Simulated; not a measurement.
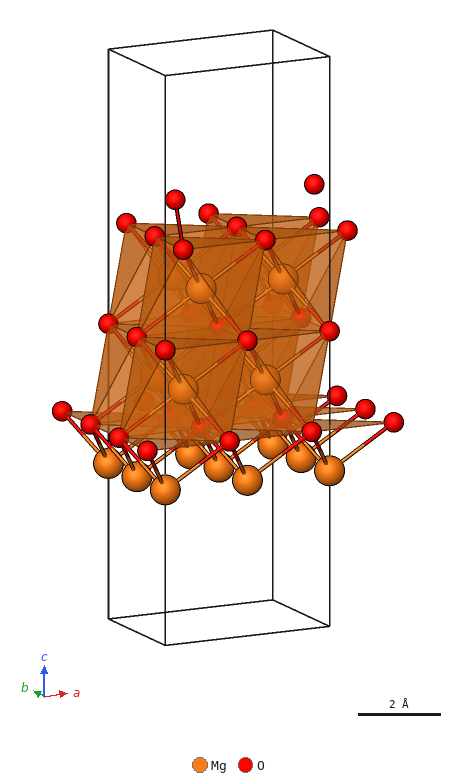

Fig. 1: The input geometry (polyhedral view of the cell of the calculation, with the vacuum cut short, seen slightly off an axis; polyhedra are completed across the faces of the cell).

**Run report: Mg6O7, geometry relaxation (part 1 of 3)**

The run: geometry relaxation of Mg6O7 (slab, 26 atoms in the cell). Method and program: DFT LDA, scalar-relativistic, plane waves, PAW, PAW set soft_1, spin-polarised.

The structure derives from an entry of the Crystallography Open Database. The input holds or restrains some coordinates. It belongs to a series of runs on one base structure; here: end point A relaxed.

What the program printed:
```
Warning: [file] the record states the generating functional pbe (its physics header spells it `PBE`), which answers neither for hamiltonian.xc's functional nor for the lda family's — results may be inconsistent (PPs are generated against a specific XC)
Warning: [file] the record states the generating functional pbe (its physics header spells it `PBE`), which answers neither for hamiltonian.xc's functional nor for the lda family's — results may be inconsistent (PPs are generated against a specific XC)
Engine: dft, x86_64-unknown-linux-gnu
Pseudopotentials: kind: paw
Pseudopotential: Mg, paw, valence charge 10, recommended cutoff 420 eV (normal), [file]
Pseudopotential: O, paw, valence charge 6, recommended cutoff 420 eV (normal), [file]
Functional definition: SPW92
  exchange = slater_x
  correlation = pw_c
Crystal: 26 atoms, lattice volume = 460.224 Å³
Basis set: ecut = 420 eV, 9055 PW (Γ)
Bands: 129, of which v1, the nominal top of the filled ones, is band 102 counted from 1 (101 counted from 0)
Symmetry: 1 space group operations
Space group: P1 (ITA 1), of the structure as read, at distance tolerance 7.7e-5 Å
Magnetic group: BNS 1.1 (UNI 1), of the structure as read, at distance tolerance 7.7e-5 Å
k-points: 4
Non-local potential: Mg, projectors of the file, l = 0: 3, l = 1: 2, l = 2: 1
Non-local potential: O, projectors of the file, l = 0: 2, l = 1: 2, l = 2: 1
PAW form: soft (Blöchl's): semilocal exchange-correlation on the pseudo side does not see the compensation charge
PAW frozen core: Mg, regenerated for the run's functional, and the local potential with it (the file was generated under x = pbe(κ = 0.804, μ = 0.2195149727645171), c = pbe(β = 0.06672455060314922))
PAW frozen core: O, regenerated for the run's functional, and the local potential with it (the file was generated under x = pbe(κ = 0.804, μ = 0.2195149727645171), c = pbe(β = 0.06672455060314922))
PAW one-centre angular grid: Mg, 110 points (default); XC on 64 Gauss nodes
PAW one-centre angular grid: O, 110 points (default); XC on 64 Gauss nodes
Initial density: superposition of atomic densities (neutral atoms: chi_scale 0, normalization atom)
Starting moments: Σ|m| = 1 μB on 1 of 26 sites
Initial wavefunctions: pseudopotential atomic-orbital guess
Functional: x = slater, c = lda
SCF iter   1: F=—  HF=-30629.644510 eV  |F-HF|=—  |Δ(HF+E_count)|=         —  Δρ=6.69e-2 (↑6.69e-2 ↓6.24e-2)  dr2=1.67e2  dr2_m=5.60e-1  M=0.997 μB ∫|m|=1.053 μB  β_m=0.30  ethr=3.10e-3  ⟨swp⟩=9.8  Hψ=5332  notcnv=0  defer=104
preconditioner: auto → Resta (q_TF=auto, 2.382 Å⁻¹)  ε∞=2.1  [insulator: Δε(μ)=0.361 eV  Ē_g=16.788 eV  σ=0.050 eV  W_gap=0.83  n_scr=108 (ndim 8)  ℏωp=17.8 eV  f_vac=0.445  D(μ)=21.20/eV (n_scr^D=188)  ε∞_Penn≈2.1  vacuum switching on, ρ_ref=2.0e-2 e/Å³]
spin=Collinear: Resta preconditioning applied to the charge; magnetization (m = ρ↑ − ρ↓) channel mixes plain (no charge-response kernel on spin).
SCF iter   2: F=—  HF=-30626.467266 eV  |F-HF|=—  |Δ(HF+E_count)|=    3.18e0  Δρ=6.29e-2 (↑6.29e-2 ↓6.15e-2)  dr2=5.28e2  dr2_m=4.16e-1  M=0.370 μB ∫|m|=0.553 μB  β_m=0.30  ethr=3.10e-3  ⟨swp⟩=5.0  Hψ=2104  notcnv=0  defer=161
preconditioner: auto → LDOS  [metal: Δε(μ)=0.050 eV  Ē_g=12.889 eV  σ=0.050 eV  W_gap=0.47  n_scr=108 (ndim 8)  ℏωp=17.2 eV  f_vac=0.453  D(μ)=13.66/eV (n_scr^D=96)]
spin=Collinear: LDOS preconditioning applied to the charge; magnetization (m = ρ↑ − ρ↓) channel mixes plain (no charge-response kernel on spin).
SCF iter   3: F=—  HF=-30607.888235 eV  |F-HF|=—  |Δ(HF+E_count)|=    1.86e1  Δρ=3.39e-2 (↑3.39e-2 ↓3.22e-2)  dr2=3.20e1  dr2_m=2.68e-1  M=0.500 μB ∫|m|=0.552 μB  β_m=0.30  ethr=3.10e-3  ⟨swp⟩=3.4  Hψ=1645  notcnv=0  defer=159
SCF iter   4: F=—  HF=-30603.738760 eV  |F-HF|=—  |Δ(HF+E_count)|=    4.15e0  Δρ=2.86e-2 (↑2.86e-2 ↓2.85e-2)  dr2=1.75e1  dr2_m=1.39e-1  M=0.484 μB ∫|m|=0.563 μB  β_m=0.30  ethr=3.10e-3  ⟨swp⟩=3.0  Hψ=1604  notcnv=0  defer=164
SCF iter   5: F=—  HF=-30602.642520 eV  |F-HF|=—  |Δ(HF+E_count)|=    1.10e0  Δρ=1.45e-2 (↑1.45e-2 ↓1.23e-2)  dr2=2.46e0  dr2_m=1.17e-1  M=0.325 μB ∫|m|=0.398 μB  β_m=0.30  ethr=3.10e-3  ⟨swp⟩=2.0  Hψ=1217  notcnv=0  defer=159
SCF iter   6: F=—  HF=-30602.203344 eV  |F-HF|=—  |Δ(HF+E_count)|=   4.39e-1  Δρ=8.96e-3 (↑8.09e-3 ↓8.96e-3)  dr2=1.01e0  dr2_m=7.51e-2  M=0.276 μB ∫|m|=0.366 μB  β_m=0.30  ethr=1.21e-3  ⟨swp⟩=2.2  Hψ=1347  notcnv=0  defer=154
SCF iter   7: F=—  HF=-30602.133258 eV  |F-HF|=—  |Δ(HF+E_count)|=   7.01e-2  Δρ=5.43e-3 (↑4.80e-3 ↓5.43e-3)  dr2=2.45e-1  dr2_m=5.00e-2  M=0.161 μB ∫|m|=0.292 μB  β_m=0.30  ethr=4.94e-4  ⟨swp⟩=2.1  Hψ=1278  notcnv=0  defer=154
SCF iter   8: F=—  HF=-30602.128165 eV  |F-HF|=—  |Δ(HF+E_count)|=   5.09e-3  Δρ=3.41e-3 (↑3.41e-3 ↓3.37e-3)  dr2=9.73e-2  dr2_m=2.79e-2  M=0.209 μB ∫|m|=0.318 μB  β_m=0.30  ethr=1.20e-4  ⟨swp⟩=2.0  Hψ=1188  notcnv=0  defer=154
Mixer restart at iter 8: flushing history
spin-set hold released at iteration 8 (site moments contracting): the magnetisation degrees of freedom join the quasi-Newton model from the next iteration; the mixer history was flushed
SCF iter   9: F=—  HF=-30602.129800 eV  |F-HF|=—  |Δ(HF+E_count)|=   1.64e-3  Δρ=2.61e-3 (↑2.61e-3 ↓2.55e-3)  dr2=5.74e-2  dr2_m=1.85e-2  M=0.182 μB ∫|m|=0.320 μB  β_m=0.65  ethr=4.77e-5  ⟨swp⟩=1.0  Hψ=878  notcnv=0  defer=154
SCF iter  10: F=—  HF=-30602.136162 eV  |F-HF|=—  |Δ(HF+E_count)|=   6.36e-3  Δρ=1.53e-3 (↑1.53e-3 ↓1.16e-3)  dr2=1.72e-2  dr2_m=5.98e-3  M=0.068 μB ∫|m|=0.377 μB  β_m=0.82  ethr=2.81e-5  ⟨swp⟩=2.0  Hψ=1354  notcnv=0  defer=154
SCF iter  11: F=—  HF=-30602.142394 eV  |F-HF|=—  |Δ(HF+E_count)|=   6.23e-3  Δρ=3.09e-3 (↑2.21e-3 ↓3.09e-3)  dr2=3.49e-2  dr2_m=2.15e-2  M=-0.130 μB ∫|m|=0.555 μB  β_m=0.91  ethr=8.45e-6  ⟨swp⟩=2.2  Hψ=1234  notcnv=0  defer=154  recentre
SCF iter  12: F=—  HF=-30602.143177 eV  |F-HF|=—  |Δ(HF+E_count)|=   7.83e-4  Δρ=3.12e-3 (↑2.27e-3 ↓3.12e-3)  dr2=3.37e-2  dr2_m=2.35e-2  M=-0.155 μB ∫|m|=0.576 μB  β_m=0.95  ethr=8.45e-6  ⟨swp⟩=1.0  Hψ=1035  notcnv=0  defer=154
SCF iter  13: F=—  HF=-30602.151408 eV  |F-HF|=—  |Δ(HF+E_count)|=   8.23e-3  Δρ=4.27e-3 (↑3.56e-3 ↓4.27e-3)  dr2=6.00e-2  dr2_m=4.81e-2  M=-0.325 μB ∫|m|=0.752 μB  β_m=0.98  ethr=8.45e-6  ⟨swp⟩=2.0  Hψ=1220  notcnv=0  defer=154
SCF iter  14: F=—  HF=-30602.148294 eV  |F-HF|=—  |Δ(HF+E_count)|=   3.11e-3  Δρ=3.94e-3 (↑3.06e-3 ↓3.94e-3)  dr2=5.08e-2  dr2_m=3.85e-2  M=-0.272 μB ∫|m|=0.693 μB  β_m=0.43  ethr=8.45e-6  ⟨swp⟩=1.4  Hψ=968  notcnv=0  defer=154
SCF iter  15: F=—  HF=-30602.142689 eV  |F-HF|=—  |Δ(HF+E_count)|=   5.61e-3  Δρ=2.10e-3 (↑1.45e-3 ↓2.10e-3)  dr2=2.05e-2  dr2_m=1.11e-2  M=-0.115 μB ∫|m|=0.548 μB  β_m=0.59  ethr=8.45e-6  ⟨swp⟩=2.0  Hψ=1092  notcnv=0  defer=154
SCF iter  16: F=—  HF=-30602.140262 eV  |F-HF|=—  |Δ(HF+E_count)|=   2.43e-3  Δρ=1.19e-3 (↑6.98e-4 ↓1.19e-3)  dr2=7.97e-3  dr2_m=3.23e-3  M=0.042 μB ∫|m|=0.501 μB  β_m=0.39  ethr=8.45e-6  ⟨swp⟩=1.9  Hψ=1211  notcnv=0  defer=154
SCF iter  17: F=—  HF=-30602.142391 eV  |F-HF|=—  |Δ(HF+E_count)|=   2.13e-3  Δρ=8.97e-4 (↑8.80e-4 ↓8.97e-4)  dr2=3.26e-3  dr2_m=3.02e-3  M=0.120 μB ∫|m|=0.582 μB  β_m=0.98  ethr=3.91e-6  ⟨swp⟩=2.5  Hψ=1235  notcnv=0  defer=154
SCF iter  18: F=—  HF=-30602.146003 eV  |F-HF|=—  |Δ(HF+E_count)|=   3.61e-3  Δρ=1.12e-3 (↑1.07e-3 ↓1.12e-3)  dr2=3.22e-3  dr2_m=3.99e-3  M=0.173 μB ∫|m|=0.690 μB  β_m=0.99  ethr=1.60e-6  ⟨swp⟩=3.0  Hψ=1539  notcnv=0  defer=154
SCF iter  19: F=—  HF=-30602.149683 eV  |F-HF|=—  |Δ(HF+E_count)|=   3.68e-3  Δρ=1.80e-3 (↑1.36e-3 ↓1.80e-3)  dr2=1.97e-2  dr2_m=6.75e-3  M=0.273 μB ∫|m|=0.785 μB  β_m=0.76  ethr=1.58e-6  ⟨swp⟩=3.0  Hψ=1499  notcnv=0  defer=150  recentre
SCF iter  20: F=—  HF=-30602.149075 eV  |F-HF|=—  |Δ(HF+E_count)|=   6.09e-4  Δρ=1.51e-3 (↑1.17e-3 ↓1.51e-3)  dr2=1.02e-2  dr2_m=5.58e-3  M=0.259 μB ∫|m|=0.794 μB  β_m=1.00  ethr=1.58e-6  ⟨swp⟩=2.4  Hψ=1270  notcnv=0  defer=150
SCF iter  21: F=—  HF=-30602.150959 eV  |F-HF|=—  |Δ(HF+E_count)|=   1.88e-3  Δρ=1.40e-3 (↑1.40e-3 ↓1.19e-3)  dr2=9.74e-3  dr2_m=4.18e-3  M=0.284 μB ∫|m|=0.838 μB  β_m=0.84  ethr=1.58e-6  ⟨swp⟩=2.8  Hψ=1436  notcnv=0  defer=150
SCF iter  22: F=—  HF=-30602.147066 eV  |F-HF|=—  |Δ(HF+E_count)|=   3.89e-3  Δρ=1.59e-3 (↑1.59e-3 ↓7.78e-4)  dr2=9.49e-3  dr2_m=4.47e-3  M=0.247 μB ∫|m|=0.805 μB  β_m=0.71  ethr=1.58e-6  ⟨swp⟩=2.9  Hψ=1556  notcnv=0  defer=150
SCF iter  23: F=—  HF=-30602.147789 eV  |F-HF|=—  |Δ(HF+E_count)|=   7.23e-4  Δρ=1.35e-3 (↑1.35e-3 ↓8.22e-4)  dr2=3.38e-3  dr2_m=4.70e-3  M=0.274 μB ∫|m|=0.817 μB  β_m=0.29  ethr=1.58e-6  ⟨swp⟩=2.0  Hψ=1259  notcnv=0  defer=150
SCF iter  24: F=—  HF=-30602.149269 eV  |F-HF|=—  |Δ(HF+E_count)|=   1.48e-3  Δρ=1.31e-3 (↑1.31e-3 ↓7.67e-4)  dr2=2.92e-3  dr2_m=4.28e-3  M=0.323 μB ∫|m|=0.849 μB  β_m=0.93  ethr=1.58e-6  ⟨swp⟩=2.0  Hψ=1229  notcnv=0  defer=150
SCF iter  25: F=—  HF=-30602.152595 eV  |F-HF|=—  |Δ(HF+E_count)|=   3.33e-3  Δρ=1.66e-3 (↑1.39e-3 ↓1.66e-3)  dr2=1.24e-2  dr2_m=6.81e-3  M=0.408 μB ∫|m|=0.941 μB  β_m=0.20  ethr=1.43e-6  ⟨swp⟩=2.9  Hψ=1336  notcnv=0  defer=150  recentre
SCF iter  26: F=—  HF=-30602.151398 eV  |F-HF|=—  |Δ(HF+E_count)|=   1.20e-3  Δρ=1.19e-3 (↑1.19e-3 ↓8.78e-4)  dr2=1.24e-3  dr2_m=4.39e-3  M=0.382 μB ∫|m|=0.921 μB  β_m=0.98  ethr=1.43e-6  ⟨swp⟩=2.0  Hψ=1276  notcnv=0  defer=150
[...]
  greatest PAW one-centre occupation: 1.001 electrons in one spin orbital (limit 2), on the Mg atom at site 20 (counted from 0), in its partial waves of l = 1
relax step   1: F+E_penalty+E_count = -30602.15777636 eV  Δ(F+E_penalty+E_count) = +0.000e0 eV  max|allowed force component| = 3.124e0 eV/Å  Δτ_max = 0.0000 Å  (38 SCF iters, dr2 threshold 2.25e-5 eV, accepted)
Initial density: handed on by an earlier stage of this run
Starting moments: Σ|m| = 1 μB on 1 of 26 sites; this step starts from the density that it was given
Initial wavefunctions: those handed on with the density
preconditioner: auto → Resta (q_TF=auto, 2.382 Å⁻¹)  ε∞=2.7  [insulator: Δε(μ)=0.078 eV  Ē_g=13.833 eV  σ=0.050 eV  W_gap=0.71  n_scr=108 (ndim 8)  ℏωp=17.8 eV  f_vac=0.447  D(μ)=4.89/eV (n_scr^D=24)  ε∞_Penn≈2.7  vacuum switching on, ρ_ref=1.4e-2 e/Å³]
spin=Collinear: Resta preconditioning applied to the charge; magnetization (m = ρ↑ − ρ↓) channel mixes plain (no charge-response kernel on spin).
preconditioner: auto → LDOS  [metal: Δε(μ)=0.026 eV  Ē_g=13.836 eV  σ=0.050 eV  W_gap=0.29  n_scr=108 (ndim 8)  ℏωp=17.8 eV  f_vac=0.447  D(μ)=5.88/eV (n_scr^D=38)]
spin=Collinear: LDOS preconditioning applied to the charge; magnetization (m = ρ↑ − ρ↓) channel mixes plain (no charge-response kernel on spin).
Mixer restart at iter 32: flushing history
relax step   2: F+E_penalty+E_count = -30603.34807602 eV  Δ(F+E_penalty+E_count) = -1.190e0 eV  max|allowed force component| = 2.481e0 eV/Å  Δτ_max = 0.1987 Å  (37 SCF iters, dr2 threshold 1.00e-4 eV, accepted)
preconditioner: auto → Resta (q_TF=auto, 2.382 Å⁻¹)  ε∞=2.6  [insulator: Δε(μ)=0.071 eV  Ē_g=13.888 eV  σ=0.050 eV  W_gap=0.69  n_scr=108 (ndim 8)  ℏωp=17.8 eV  f_vac=0.440  D(μ)=4.16/eV (n_scr^D=6)  ε∞_Penn≈2.6  vacuum switching on, ρ_ref=1.4e-2 e/Å³]
spin=Collinear: Resta preconditioning applied to the charge; magnetization (m = ρ↑ − ρ↓) channel mixes plain (no charge-response kernel on spin).
  greatest PAW one-centre occupation: 1.001 electrons in one spin orbital (limit 2), on the Mg atom at site 18 (counted from 0), in its partial waves of l = 1
relax step   3: F+E_penalty+E_count = -30604.16598475 eV  Δ(F+E_penalty+E_count) = -8.179e-1 eV  max|allowed force component| = 1.806e0 eV/Å  Δτ_max = 0.1917 Å  (16 SCF iters, dr2 threshold 1.00e-4 eV, accepted)
preconditioner: auto → Resta (q_TF=auto, 2.382 Å⁻¹)  ε∞=2.6  [insulator: Δε(μ)=0.083 eV  Ē_g=14.154 eV  σ=0.050 eV  W_gap=0.60  n_scr=108 (ndim 8)  ℏωp=17.8 eV  f_vac=0.437  D(μ)=21.59/eV (n_scr^D=188)  ε∞_Penn≈2.6  vacuum switching on, ρ_ref=1.5e-2 e/Å³]
spin=Collinear: Resta preconditioning applied to the charge; magnetization (m = ρ↑ − ρ↓) channel mixes plain (no charge-response kernel on spin).
preconditioner: auto → LDOS  [metal: Δε(μ)=0.030 eV  Ē_g=14.091 eV  σ=0.050 eV  W_gap=0.33  n_scr=108 (ndim 8)  ℏωp=17.8 eV  f_vac=0.438  D(μ)=5.20/eV (n_scr^D=24)]
spin=Collinear: LDOS preconditioning applied to the charge; magnetization (m = ρ↑ − ρ↓) channel mixes plain (no charge-response kernel on spin).
relax step   4: F+E_penalty+E_count = -30604.57181563 eV  Δ(F+E_penalty+E_count) = -4.058e-1 eV  max|allowed force component| = 1.237e0 eV/Å  Δτ_max = 0.2000 Å  (27 SCF iters, dr2 threshold 1.00e-4 eV, accepted)
preconditioner: auto → LDOS  [metal: Δε(μ)=0.035 eV  Ē_g=14.097 eV  σ=0.050 eV  W_gap=0.36  n_scr=108 (ndim 8)  ℏωp=17.8 eV  f_vac=0.435  D(μ)=10.36/eV (n_scr^D=64)]
spin=Collinear: LDOS preconditioning applied to the charge; magnetization (m = ρ↑ − ρ↓) channel mixes plain (no charge-response kernel on spin).
preconditioner: auto → Resta (q_TF=auto, 2.382 Å⁻¹)  ε∞=2.6  [insulator: Δε(μ)=0.064 eV  Ē_g=14.113 eV  σ=0.050 eV  W_gap=0.53  n_scr=108 (ndim 8)  ℏωp=17.8 eV  f_vac=0.436  D(μ)=12.04/eV (n_scr^D=64)  ε∞_Penn≈2.6  vacuum switching on, ρ_ref=1.4e-2 e/Å³]
spin=Collinear: Resta preconditioning applied to the charge; magnetization (m = ρ↑ − ρ↓) channel mixes plain (no charge-response kernel on spin).
relax step   5: F+E_penalty+E_count = -30604.73136729 eV  Δ(F+E_penalty+E_count) = -1.596e-1 eV  max|allowed force component| = 1.284e0 eV/Å  Δτ_max = 0.1986 Å  (16 SCF iters, dr2 threshold 1.00e-4 eV, accepted)
preconditioner: auto → Resta (q_TF=auto, 2.382 Å⁻¹)  ε∞=2.6  [insulator: Δε(μ)=0.092 eV  Ē_g=14.130 eV  σ=0.050 eV  W_gap=0.53  n_scr=108 (ndim 8)  ℏωp=17.8 eV  f_vac=0.437  D(μ)=8.18/eV (n_scr^D=50)  ε∞_Penn≈2.6  vacuum switching on, ρ_ref=1.4e-2 e/Å³]
spin=Collinear: Resta preconditioning applied to the charge; magnetization (m = ρ↑ − ρ↓) channel mixes plain (no charge-response kernel on spin).
preconditioner: auto → LDOS  [metal: Δε(μ)=0.016 eV  Ē_g=14.193 eV  σ=0.050 eV  W_gap=0.18  n_scr=108 (ndim 8)  ℏωp=17.8 eV  f_vac=0.436  D(μ)=24.53/eV (n_scr^D=226)]
spin=Collinear: LDOS preconditioning applied to the charge; magnetization (m = ρ↑ − ρ↓) channel mixes plain (no charge-response kernel on spin).
Mixer restart at iter 32: flushing history
relax step   6: F+E_penalty+E_count = -30604.84354410 eV  Δ(F+E_penalty+E_count) = -1.122e-1 eV  max|allowed force component| = 9.785e-1 eV/Å  Δτ_max = 0.0582 Å  (36 SCF iters, dr2 threshold 1.00e-4 eV, accepted)
preconditioner: auto → Resta (q_TF=auto, 2.382 Å⁻¹)  ε∞=2.6  [insulator: Δε(μ)=0.196 eV  Ē_g=13.945 eV  σ=0.050 eV  W_gap=0.99  n_scr=108 (ndim 8)  ℏωp=17.7 eV  f_vac=0.437  D(μ)=0.12/eV (n_scr^D=0)  ε∞_Penn≈2.6  vacuum switching on, ρ_ref=1.4e-2 e/Å³]
spin=Collinear: Resta preconditioning applied to the charge; magnetization (m = ρ↑ − ρ↓) channel mixes plain (no charge-response kernel on spin).
```

Cost: the LDA relaxation behind this (26 atoms in its input) took 2 min (wall time) on 4 threads of Intel Xeon 6975P-C (Granite Rapids), with a peak memory of 1.9 GiB. Command: `dft run input.yaml --threads 4 --pin off --max-ram 10240MiB --backend cpu --events-out ev --progress --plain --runs-dir out`. The host was shared, so the time is rough. The program was a development build.
